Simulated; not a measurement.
# Molecular dynamics, with input and output: C4H10FGa (part 3 of 4)

The same run, continued: C4H10FGa; RKS BLYP-d4/6-31G*. The geometry comes from this level: PBE0-D4/def2-TZVP.

Geometry of the input (Å):
```
C  -1.3004  2.1404  -1.5671
C  -1.5382  1.0370  -0.5424
Ga 0.0715  0.0200  -0.0502
F  1.4664  0.4194  -1.0786
C  0.5061  -1.3326  1.3096
C  1.8767  -1.9793  1.1427
H  -0.8640  1.7474  -2.4873
H  -2.2327  2.6489  -1.8302
H  -0.6081  2.8968  -1.1912
H  -1.9769  1.4389  0.3775
H  -2.2708  0.3112  -0.9150
H  -0.2901  -2.0850  1.3031
H  0.4251  -0.8391  2.2854
H  2.6755  -1.2354  1.1485
H  2.0809  -2.6952  1.9444
H  1.9562  -2.5158  0.1947
```

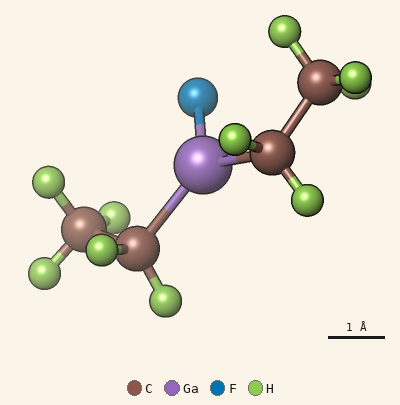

Fig. 1: The geometry at step 30 of the log (ball-and-stick view, seen at a tilt).

### Trajectory as extended XYZ, continued
```
16
Properties=species:S:1:pos:R:3:forces:R:3 step=22 time_fs=11.0 energy=-59399.03604 temperature=311.3
C    -1.2633    2.1129   -1.5586   -0.6051  -0.1044   0.2764
C    -1.5510    0.9685   -0.5254    0.4919   1.2345  -0.2465
Ga    0.0985    0.0165   -0.0382   -0.8510  -0.1185  -0.9828
F     1.4375    0.4605   -1.1370    0.2959   0.0452   0.0508
C     0.4277   -1.3541    1.2740    0.6475   0.7659   0.0775
C     1.8332   -1.9243    1.1346   -0.3286  -1.4543   1.3511
H    -0.8284    1.8319   -2.5264    0.0544  -0.3607   0.0237
H    -2.2010    2.6520   -1.7614   -0.1184   0.1348  -0.1581
H    -0.5867    2.8386   -1.0928    0.2177   0.1387  -0.0127
H    -1.8351    1.5038    0.3932   -0.2526  -0.0950   0.3073
H    -2.3961    0.3183   -0.7680   -0.0670  -0.2693  -0.2538
H    -0.3435   -2.1185    1.3740   -0.2915  -0.1798  -0.2134
H     0.3875   -0.7471    2.1868   -0.0833  -0.0485   0.5538
H     2.6555   -1.2343    1.2726    0.2653   0.6492  -0.2357
H     1.8955   -2.6223    1.9850    0.5506  -0.3278   0.0949
H     1.9864   -2.5403    0.2540    0.0742  -0.0099  -0.6325
16
Properties=species:S:1:pos:R:3:forces:R:3 step=23 time_fs=11.5 energy=-59399.03032 temperature=308.2
C    -1.2625    2.1122   -1.5611   -0.4920   0.0412   1.2239
C    -1.5525    0.9670   -0.5248    0.7896   1.4201  -0.1995
Ga    0.0994    0.0162   -0.0379   -0.8614  -0.0810  -1.0354
F     1.4368    0.4625   -1.1398    0.2813   0.0356   0.0695
C     0.4228   -1.3532    1.2734    0.9418   0.8513   0.1423
C     1.8320   -1.9265    1.1381   -0.1871  -1.0494   1.0367
H    -0.8371    1.8235   -2.5050    0.3805  -0.4933  -0.6562
H    -2.1886    2.6520   -1.7541   -0.4433   0.2869  -0.2596
H    -0.5865    2.8420   -1.0814    0.1152  -0.0459  -0.1755
H    -1.8291    1.5013    0.3951   -0.2836  -0.0733   0.3350
H    -2.3889    0.3212   -0.7644   -0.3324  -0.4607  -0.3224
H    -0.3396   -2.1188    1.3657   -0.4613  -0.2871  -0.1550
H     0.3909   -0.7438    2.1888   -0.1348  -0.1271   0.4735
H     2.6542   -1.2216    1.2603    0.0768   0.4499  -0.1615
H     1.8943   -2.6222    1.9810    0.5977  -0.4304   0.2484
H     1.9946   -2.5292    0.2480    0.0130  -0.0369  -0.5644
16
Properties=species:S:1:pos:R:3:forces:R:3 step=24 time_fs=12.0 energy=-59398.99639 temperature=289.9
C    -1.2618    2.1115   -1.5633   -0.4119   0.2048   2.1646
C    -1.5538    0.9658   -0.5242    1.0453   1.5863  -0.1393
Ga    0.1003    0.0160   -0.0376   -0.8677  -0.0408  -1.0865
F     1.4360    0.4645   -1.1425    0.2661   0.0255   0.0883
C     0.4180   -1.3522    1.2728    1.1990   0.9077   0.2356
C     1.8308   -1.9290    1.1419   -0.0176  -0.6476   0.6821
H    -0.8449    1.8139   -2.4852    0.7084  -0.6411  -1.3418
H    -2.1772    2.6526   -1.7474   -0.7442   0.4290  -0.3548
H    -0.5861    2.8453   -1.0704    0.0224  -0.2206  -0.3359
H    -1.8238    1.4985    0.3978   -0.3087  -0.0616   0.3428
H    -2.3826    0.3230   -0.7616   -0.5649  -0.6266  -0.3803
H    -0.3368   -2.1198    1.3570   -0.5968  -0.3637  -0.1021
H     0.3940   -0.7408    2.1919   -0.1864  -0.2146   0.3744
H     2.6531   -1.2077    1.2476   -0.1260   0.2254  -0.0812
H     1.8945   -2.6232    1.9775    0.6383  -0.5202   0.3861
H     2.0030   -2.5182    0.2406   -0.0552  -0.0419  -0.4519
16
Properties=species:S:1:pos:R:3:forces:R:3 step=25 time_fs=12.5 energy=-59398.94806 temperature=263.9
C    -1.2612    2.1109   -1.5651   -0.3594   0.3616   2.9785
C    -1.5549    0.9649   -0.5236    1.2302   1.7115  -0.0729
Ga    0.1012    0.0157   -0.0374   -0.8697   0.0017  -1.1361
F     1.4353    0.4666   -1.1453    0.2504   0.0149   0.1073
C     0.4134   -1.3510    1.2723    1.4048   0.9152   0.3496
C     1.8296   -1.9316    1.1457    0.1587  -0.2744   0.3097
H    -0.8510    1.8028   -2.4685    0.9896  -0.7726  -1.9300
H    -2.1677    2.6543   -1.7416   -0.9879   0.5420  -0.4382
H    -0.5856    2.8481   -1.0603   -0.0513  -0.3728  -0.4832
H    -1.8193    1.4957    0.4014   -0.3278  -0.0605   0.3298
H    -2.3776    0.3234   -0.7597   -0.7358  -0.7448  -0.4196
H    -0.3354   -2.1217    1.3481   -0.6846  -0.3959  -0.0565
H     0.3966   -0.7383    2.1959   -0.2375  -0.3042   0.2658
H     2.6516   -1.1933    1.2347   -0.3214  -0.0054   0.0065
H     1.8963   -2.6254    1.9750    0.6703  -0.5848   0.4924
H     2.0111   -2.5073    0.2322   -0.1286  -0.0314  -0.3030
16
Properties=species:S:1:pos:R:3:forces:R:3 step=26 time_fs=13.0 energy=-59398.90533 temperature=240.9
C    -1.2606    2.1103   -1.5662   -0.3167   0.4790   3.5382
C    -1.5558    0.9644   -0.5230    1.3216   1.7765  -0.0078
Ga    0.1021    0.0155   -0.0372   -0.8675   0.0460  -1.1836
F     1.4346    0.4686   -1.1480    0.2344   0.0037   0.1262
C     0.4092   -1.3496    1.2719    1.5502   0.8596   0.4755
C     1.8284   -1.9343    1.1497    0.3243   0.0490  -0.0537
H    -0.8547    1.7898   -2.4565    1.1703  -0.8450  -2.3071
H    -2.1605    2.6573   -1.7368   -1.1447   0.6070  -0.5048
H    -0.5852    2.8500   -1.0512   -0.1002  -0.4934  -0.6089
H    -1.8155    1.4926    0.4057   -0.3416  -0.0693   0.2972
H    -2.3744    0.3219   -0.7588   -0.8217  -0.7968  -0.4337
H    -0.3357   -2.1245    1.3390   -0.7162  -0.3751  -0.0189
H     0.3987   -0.7366    2.2005   -0.2871  -0.3890   0.1567
H     2.6494   -1.1789    1.2218   -0.4921  -0.2258   0.1009
H     1.8996   -2.6290    1.9737    0.6913  -0.6126   0.5535
H     2.0190   -2.4965    0.2230   -0.2045  -0.0136  -0.1298
16
Properties=species:S:1:pos:R:3:forces:R:3 step=27 time_fs=13.5 energy=-59398.88539 temperature=230.1
C    -1.2601    2.1098   -1.5667   -0.2668   0.5253   3.7513
C    -1.5564    0.9642   -0.5224    1.3086   1.7696   0.0497
Ga    0.1029    0.0152   -0.0370   -0.8614   0.0916  -1.2288
F     1.4340    0.4706   -1.1507    0.2182  -0.0081   0.1452
C     0.4052   -1.3481    1.2716    1.6325   0.7349   0.6042
C     1.8273   -1.9369    1.1536    0.4666   0.3075  -0.3817
H    -0.8557    1.7749   -2.4501    1.2103  -0.8186  -2.3900
H    -2.1561    2.6617   -1.7332   -1.1943   0.6106  -0.5513
H    -0.5851    2.8508   -1.0437   -0.1215  -0.5768  -0.7066
H    -1.8125    1.4894    0.4108   -0.3505  -0.0865   0.2475
H    -2.3731    0.3186   -0.7590   -0.8108  -0.7726  -0.4195
H    -0.3377   -2.1283    1.3299   -0.6904  -0.2999   0.0115
H     0.4001   -0.7358    2.2056   -0.3338  -0.4631   0.0551
H     2.6460   -1.1651    1.2092   -0.6263  -0.4225   0.2000
H     1.9046   -2.6341    1.9737    0.6992  -0.5952   0.5596
H     2.0264   -2.4857    0.2136   -0.2797   0.0037   0.0537
16
Properties=species:S:1:pos:R:3:forces:R:3 step=28 time_fs=14.0 energy=-59398.89383 temperature=234.4
C    -1.2597    2.1095   -1.5664   -0.2077   0.4836   3.5988
C    -1.5568    0.9644   -0.5219    1.1959   1.6899   0.0957
Ga    0.1037    0.0150   -0.0369   -0.8517   0.1381  -1.2711
F     1.4334    0.4726   -1.1534    0.2020  -0.0205   0.1640
C     0.4016   -1.3464    1.2714    1.6564   0.5446   0.7270
C     1.8263   -1.9395    1.1575    0.5777   0.4939  -0.6540
H    -0.8537    1.7579   -2.4493    1.1013  -0.6743  -2.1641
H    -2.1545    2.6676   -1.7310   -1.1318   0.5478  -0.5762
H    -0.5852    2.8501   -1.0378   -0.1146  -0.6199  -0.7725
H    -1.8104    1.4860    0.4165   -0.3553  -0.1093   0.1843
H    -2.3738    0.3133   -0.7601   -0.7062  -0.6737  -0.3779
H    -0.3413   -2.1327    1.3208   -0.6135  -0.1765   0.0358
H     0.4007   -0.7361    2.2107   -0.3765  -0.5220  -0.0326
H     2.6411   -1.1522    1.1970   -0.7170  -0.5860   0.3008
H     1.9113   -2.6406    1.9750    0.6921  -0.5294   0.5081
H     2.0331   -2.4749    0.2042   -0.3510   0.0138   0.2339
16
Properties=species:S:1:pos:R:3:forces:R:3 step=29 time_fs=14.5 energy=-59398.92232 temperature=249.6
C    -1.2593    2.1092   -1.5654   -0.1557   0.3596   3.1416
C    -1.5569    0.9649   -0.5213    1.0020   1.5472   0.1294
Ga    0.1045    0.0147   -0.0368   -0.8390   0.1848  -1.3102
F     1.4328    0.4746   -1.1561    0.1859  -0.0334   0.1827
C     0.3983   -1.3446    1.2713    1.6320   0.3000   0.8364
C     1.8254   -1.9420    1.1612    0.6535   0.6081  -0.8589
H    -0.8491    1.7394   -2.4537    0.8705  -0.4243  -1.6903
H    -2.1556    2.6748   -1.7301   -0.9683   0.4239  -0.5796
H    -0.5857    2.8480   -1.0338   -0.0802  -0.6218  -0.8048
H    -1.8091    1.4824    0.4225   -0.3566  -0.1347   0.1118
H    -2.3762    0.3065   -0.7622   -0.5254  -0.5129  -0.3138
H    -0.3464   -2.1376    1.3118   -0.4970  -0.0179   0.0557
H     0.4004   -0.7376    2.2158   -0.4139  -0.5625  -0.1018
H     2.6345   -1.1408    1.1856   -0.7612  -0.7099   0.4001
H     1.9196   -2.6484    1.9776    0.6688  -0.4179   0.4035
H     2.0390   -2.4641    0.1954   -0.4153   0.0119   0.3982
16
Properties=species:S:1:pos:R:3:forces:R:3 step=30 time_fs=15.0 energy=-59398.95438 temperature=266.7
C    -1.2590    2.1090   -1.5638   -0.1359   0.1772   2.4899
C    -1.5568    0.9657   -0.5207    0.7546   1.3587   0.1522
Ga    0.1052    0.0145   -0.0368   -0.8238   0.2311  -1.3454
F     1.4322    0.4766   -1.1588    0.1699  -0.0468   0.2012
C     0.3954   -1.3427    1.2714    1.5723   0.0175   0.9262
C     1.8246   -1.9444    1.1648    0.6923   0.6564  -0.9937
H    -0.8424    1.7198   -2.4622    0.5682  -0.1062  -1.0754
H    -2.1590    2.6830   -1.7306   -0.7278   0.2529  -0.5635
H    -0.5863    2.8443   -1.0317   -0.0196  -0.5831  -0.8032
H    -1.8087    1.4784    0.4289   -0.3548  -0.1597   0.0344
H    -2.3798    0.2985   -0.7650   -0.2945  -0.3103  -0.2350
H    -0.3527   -2.1425    1.3030   -0.3559   0.1596   0.0726
H     0.3991   -0.7405    2.2206   -0.4452  -0.5827  -0.1492
H     2.6260   -1.1311    1.1751   -0.7586  -0.7904   0.4949
H     1.9295   -2.6572    1.9811    0.6290  -0.2696   0.2572
H     2.0439   -2.4532    0.1876   -0.4699  -0.0047   0.5368
16
Properties=species:S:1:pos:R:3:forces:R:3 step=31 time_fs=15.5 energy=-59398.97449 temperature=277.6
C    -1.2586    2.1088   -1.5616   -0.1679  -0.0348   1.7588
C    -1.5565    0.9668   -0.5200    0.4836   1.1443   0.1669
Ga    0.1060    0.0143   -0.0368   -0.8064   0.2764  -1.3762
F     1.4316    0.4786   -1.1614    0.1541  -0.0605   0.2195
C     0.3928   -1.3408    1.2717    1.4910  -0.2847   0.9924
C     1.8240   -1.9466    1.1681    0.6932   0.6490  -1.0631
H    -0.8343    1.7000   -2.4732    0.2464   0.2335  -0.4290
H    -2.1642    2.6919   -1.7325   -0.4413   0.0543  -0.5308
H    -0.5870    2.8393   -1.0315    0.0651  -0.5055  -0.7692
H    -1.8092    1.4740    0.4353   -0.3504  -0.1812  -0.0433
H    -2.3842    0.2897   -0.7684   -0.0425  -0.0889  -0.1499
H    -0.3599   -2.1470    1.2943   -0.2053   0.3389   0.0874
H     0.3967   -0.7448    2.2251   -0.4695  -0.5817  -0.1729
H     2.6158   -1.1232    1.1658   -0.7104  -0.8251   0.5824
H     1.9410   -2.6666    1.9852    0.5735  -0.0971   0.0848
H     2.0476   -2.4424    0.1810   -0.5130  -0.0369   0.6421
16
Properties=species:S:1:pos:R:3:forces:R:3 step=32 time_fs=16.0 energy=-59398.97440 temperature=277.6
C    -1.2584    2.1087   -1.5591   -0.2572  -0.2528   1.0366
C    -1.5562    0.9681   -0.5193    0.2157   0.9225   0.1767
Ga    0.1067    0.0140   -0.0369   -0.7875   0.3203  -1.4018
F     1.4311    0.4806   -1.1640    0.1384  -0.0745   0.2375
C     0.3904   -1.3390    1.2722    1.4002  -0.5892   1.0326
C     1.8235   -1.9487    1.1713    0.6560   0.5978  -1.0758
H    -0.8257    1.6807   -2.4853   -0.0549   0.5548   0.1673
H    -2.1705    2.7008   -1.7356   -0.1400  -0.1518  -0.4847
H    -0.5875    2.8331   -1.0332    0.1708  -0.3929  -0.7055
H    -1.8104    1.4692    0.4417   -0.3436  -0.1968  -0.1172
H    -2.3886    0.2807   -0.7721    0.2046   0.1302  -0.0664
H    -0.3675   -2.1508    1.2858   -0.0586   0.5047   0.1004
H     0.3932   -0.7505    2.2292   -0.4864  -0.5601  -0.1725
H     2.6038   -1.1174    1.1580   -0.6186  -0.8130   0.6601
H     1.9538   -2.6762    1.9895    0.5042   0.0851  -0.0966
H     2.0501   -2.4316    0.1760   -0.5430  -0.0844   0.7093
16
Properties=species:S:1:pos:R:3:forces:R:3 step=33 time_fs=16.5 energy=-59398.95453 temperature=266.9
C    -1.2581    2.1084   -1.5564   -0.3949  -0.4620   0.3767
C    -1.5558    0.9696   -0.5186   -0.0288   0.7079   0.1843
Ga    0.1073    0.0138   -0.0370   -0.7671   0.3624  -1.4217
F     1.4306    0.4826   -1.1666    0.1230  -0.0886   0.2551
C     0.3884   -1.3373    1.2728    1.3097  -0.8811   1.0463
C     1.8232   -1.9507    1.1742    0.5808   0.5141  -1.0417
H    -0.8172    1.6628   -2.4969   -0.3130   0.8314   0.6681
H    -2.1770    2.7094   -1.7399    0.1494  -0.3477  -0.4288
H    -0.5876    2.8259   -1.0365    0.2928  -0.2512  -0.6168
H    -1.8125    1.4640    0.4477   -0.3349  -0.2047  -0.1837
H    -2.3925    0.2720   -0.7760    0.4269   0.3302   0.0092
H    -0.3753   -2.1533    1.2776    0.0737   0.6449   0.1113
H     0.3886   -0.7575    2.2328   -0.4957  -0.5190  -0.1486
H     2.5904   -1.1134    1.1516   -0.4865  -0.7540   0.7260
H     1.9678   -2.6857    1.9936    0.4237   0.2628  -0.2710
H     2.0514   -2.4211    0.1727   -0.5589  -0.1454   0.7354
16
Properties=species:S:1:pos:R:3:forces:R:3 step=34 time_fs=17.0 energy=-59398.92180 temperature=249.2
C    -1.2579    2.1081   -1.5536   -0.5622  -0.6539  -0.1954
C    -1.5554    0.9712   -0.5178   -0.2365   0.5107   0.1919
Ga    0.1080    0.0136   -0.0372   -0.7456   0.4023  -1.4349
F     1.4301    0.4846   -1.1691    0.1077  -0.1026   0.2720
C     0.3866   -1.3358    1.2737    1.2267  -1.1482   1.0346
C     1.8229   -1.9526    1.1769    0.4686   0.4081  -0.9705
H    -0.8094    1.6468   -2.5070   -0.5193   1.0507   1.0573
H    -2.1832    2.7172   -1.7453    0.4073  -0.5201  -0.3664
H    -0.5870    2.8182   -1.0413    0.4236  -0.0896  -0.5098
H    -1.8154    1.4582    0.4534   -0.3245  -0.2036  -0.2395
H    -2.3955    0.2641   -0.7799    0.6111   0.4994   0.0724
H    -0.3829   -2.1542    1.2696    0.1838   0.7508   0.1197
H     0.3827   -0.7657    2.2361   -0.4975  -0.4605  -0.1034
H     2.5758   -1.1113    1.1471   -0.3180  -0.6496   0.7782
H     1.9828   -2.6945    1.9971    0.3353   0.4240  -0.4255
H     2.0513   -2.4108    0.1712   -0.5604  -0.2179   0.7192
16
Properties=species:S:1:pos:R:3:forces:R:3 step=35 time_fs=17.5 energy=-59398.88621 temperature=229.9
C    -1.2579    2.1077   -1.5509   -0.7355  -0.8214  -0.6698
C    -1.5551    0.9730   -0.5170   -0.3996   0.3372   0.2005
Ga    0.1086    0.0135   -0.0374   -0.7231   0.4399  -1.4408
F     1.4296    0.4865   -1.1716    0.0925  -0.1165   0.2881
C     0.3850   -1.3345    1.2749    1.1560  -1.3807   1.0008
C     1.8228   -1.9544    1.1794    0.3221   0.2890  -0.8704
H    -0.8029    1.6334   -2.5145   -0.6737   1.2096   1.3363
H    -2.1885    2.7237   -1.7515    0.6211  -0.6604  -0.3006
H    -0.5854    2.8102   -1.0474    0.5526   0.0795  -0.3936
H    -1.8191    1.4520    0.4584   -0.3128  -0.1932  -0.2824
H    -2.3969    0.2574   -0.7836    0.7497   0.6304   0.1205
H    -0.3901   -2.1534    1.2619    0.2667   0.8169   0.1248
H     0.3757   -0.7751    2.2392   -0.4919  -0.3878  -0.0402
H     2.5604   -1.1108    1.1443   -0.1191  -0.5031   0.8153
H     1.9986   -2.7023    1.9995    0.2422   0.5593  -0.5501
H     2.0498   -2.4011    0.1713   -0.5472  -0.2987   0.6616
16
Properties=species:S:1:pos:R:3:forces:R:3 step=36 time_fs=18.0 energy=-59398.85797 temperature=214.6
C    -1.2580    2.1071   -1.5483   -0.8898  -0.9554  -1.0427
C    -1.5548    0.9748   -0.5162   -0.5146   0.1909   0.2112
Ga    0.1091    0.0133   -0.0377   -0.6997   0.4751  -1.4388
F     1.4291    0.4885   -1.1741    0.0774  -0.1302   0.3032
C     0.3837   -1.3335    1.2762    1.1011  -1.5711   0.9497
C     1.8227   -1.9561    1.1818    0.1468   0.1663  -0.7491
H    -0.7980    1.6228   -2.5189   -0.7800   1.3097   1.5138
H    -2.1922    2.7286   -1.7584    0.7837  -0.7637  -0.2341
H    -0.5824    2.8024   -1.0544    0.6664   0.2407  -0.2791
H    -1.8235    1.4452    0.4628   -0.3002  -0.1732  -0.3106
H    -2.3966    0.2522   -0.7870    0.8389   0.7194   0.1519
H    -0.3966   -2.1506    1.2545    0.3195   0.8404   0.1257
H     0.3675   -0.7854    2.2421   -0.4793  -0.3047   0.0357
H     2.5448   -1.1114    1.1436    0.1018  -0.3216   0.8363
H     2.0150   -2.7088    2.0006    0.1478   0.6618  -0.6384
H     2.0471   -2.3922    0.1731   -0.5200  -0.3843   0.5650
16
Properties=species:S:1:pos:R:3:forces:R:3 step=38 time_fs=19.0 energy=-59398.85384 temperature=212.5
C    -1.2587    2.1053   -1.5438   -1.0519  -1.0775  -1.4672
C    -1.5547    0.9785   -0.5144   -0.5963  -0.0107   0.2414
Ga    0.1102    0.0130   -0.0383   -0.6494   0.5380  -1.4098
F     1.4282    0.4923   -1.1789    0.0472  -0.1563   0.3300
C     0.3817   -1.3324    1.2793    1.0465  -1.8012   0.8253
C     1.8226   -1.9595    1.1861   -0.2492  -0.0421  -0.4752
H    -0.7939    1.6113   -2.5165   -0.8637   1.3447   1.5990
H    -2.1939    2.7328   -1.7738    0.9434  -0.8515  -0.1083
H    -0.5716    2.7888   -1.0701    0.7874   0.4745  -0.0994
H    -1.8345    1.4307    0.4692   -0.2736  -0.1070  -0.3201
H    -2.3898    0.2471   -0.7927    0.8662   0.7642   0.1614
H    -0.4073   -2.1391    1.2406    0.3294   0.7571   0.1120
H     0.3477   -0.8079    2.2485   -0.4348  -0.1267   0.1976
H     2.5148   -1.1145    1.1481    0.5599   0.0956   0.8289
H     2.0487   -2.7168    1.9982   -0.0331   0.7518  -0.6923
H     2.0379   -2.3772    0.1803   -0.4278  -0.5530   0.2767
16
Properties=species:S:1:pos:R:3:forces:R:3 step=39 time_fs=19.5 energy=-59398.88449 temperature=229.3
C    -1.2594    2.1040   -1.5419   -1.0281  -1.0438  -1.5069
C    -1.5547    0.9804   -0.5134   -0.5637  -0.0624   0.2625
Ga    0.1108    0.0129   -0.0388   -0.6223   0.5657  -1.3825
F     1.4278    0.4942   -1.1812    0.0319  -0.1687   0.3415
C     0.3811   -1.3324    1.2812    1.0481  -1.8326   0.7697
C     1.8225   -1.9612    1.1880   -0.4402  -0.0967  -0.3429
H    -0.7950    1.6103   -2.5095   -0.8442   1.2821   1.5149
H    -2.1913    2.7319   -1.7819    0.9382  -0.8349  -0.0535
H    -0.5634    2.7837   -1.0784    0.7684   0.5214  -0.0503
H    -1.8410    1.4229    0.4713   -0.2602  -0.0627  -0.3021
H    -2.3833    0.2473   -0.7949    0.8050   0.7187   0.1387
H    -0.4115   -2.1305    1.2341    0.2869   0.6533   0.0962
H     0.3362   -0.8198    2.2523   -0.4034  -0.0422   0.2667
H     2.5015   -1.1160    1.1533    0.7643   0.2935   0.8011
H     2.0655   -2.7182    1.9945   -0.1140   0.7352  -0.6556
H     2.0317   -2.3716    0.1851   -0.3668  -0.6258   0.1026
```

Timing: the run behind this (16 atoms in its input) took 1.7 min of wall time on 4 threads of Arm Neoverse V2. The command was `dft run in.yaml --threads 4 --pin off --events-out ev --progress --plain --max-ram 11315MiB`. The host was shared, so the time is rough. The program was a development build.
